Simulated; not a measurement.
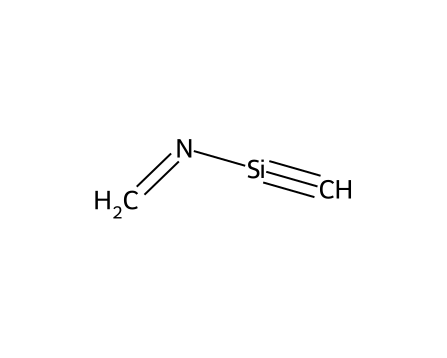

The computed structure is the end point of a PBE0-D4/def2-TZVP optimisation. No frequency run is at hand to confirm it as a minimum. Properties computed with RKS r2SCAN-D4/def2-TZVPP.

Estimate the dispersion correction.

Answer. −3.2 kJ/mol.

Run time: a run of the r2SCAN-D4/def2-TZVPP calculation behind this (7 atoms in its input) took 5.5 s on 2 threads of Intel Xeon Platinum 8175M. The host was shared, so the time is rough. The program was a development build.
